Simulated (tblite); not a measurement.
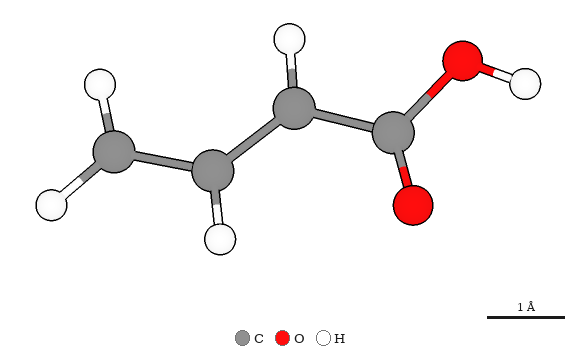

C4H5O2 (multiplicity 2), before the relaxation. A ball-and-stick model, seen at a tilt.

Method: GFN2-xTB geometry optimisation, gas phase in tblite 0.8.0.

```xyz
11

C    -2.1869   -0.4176    0.1557
C    -0.7932   -0.5814   -0.0848
C     0.1141    0.3927    0.1062
C     1.5279    0.1537   -0.1630
O     2.0441   -0.8901   -0.5217
O     2.2376    1.2571    0.0823
H    -2.8637   -1.2491   -0.0108
H    -2.5967    0.5367    0.4953
H    -0.4620   -1.5748   -0.4089
H    -0.1766    1.3879    0.4387
H     3.1608    0.9875   -0.1150
```

**What does the optimiser find from here?**

After 15 geometry steps the energy has fallen by 0.173 eV. The largest move after the best rigid fit is that of H11, 0.067 Å. Largest moves by element: H 0.067 Å, C 0.053 Å, O 0.049 Å. Near-neighbour distances that change, for instance: C1–C2 1.424 → 1.360 Å, C2–C3 1.345 → 1.391 Å, C4–O6 1.335 → 1.352 Å, C1–H8 1.093 → 1.077 Å. Bond angles that change, for instance: C4–O6–H11 103.7° → 109.6°, C3–C2–H9 119.6° → 116.2°, C1–C2–H9 116.7° → 119.8°. The run took 0.06 s on 1 thread of Intel(R) Xeon(R) CPU @ 2.60GHz (shared host).

Final geometry:

```xyz
11

C    -2.1722   -0.4340    0.1472
C    -0.8406   -0.6018   -0.0742
C     0.1100    0.3976    0.1032
C     1.5119    0.1518   -0.1501
O     1.9954   -0.8972   -0.5224
O     2.2728    1.2465    0.0742
H    -2.8732   -1.2350   -0.0040
H    -2.5672    0.5104    0.4819
H    -0.4676   -1.5611   -0.4100
H    -0.1660    1.3861    0.4345
H     3.2020    1.0392   -0.1063
```

After the run, drawn alike:

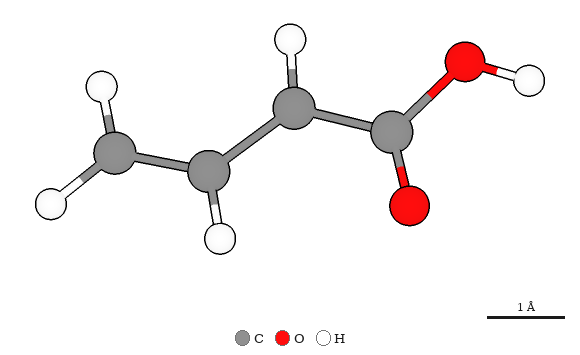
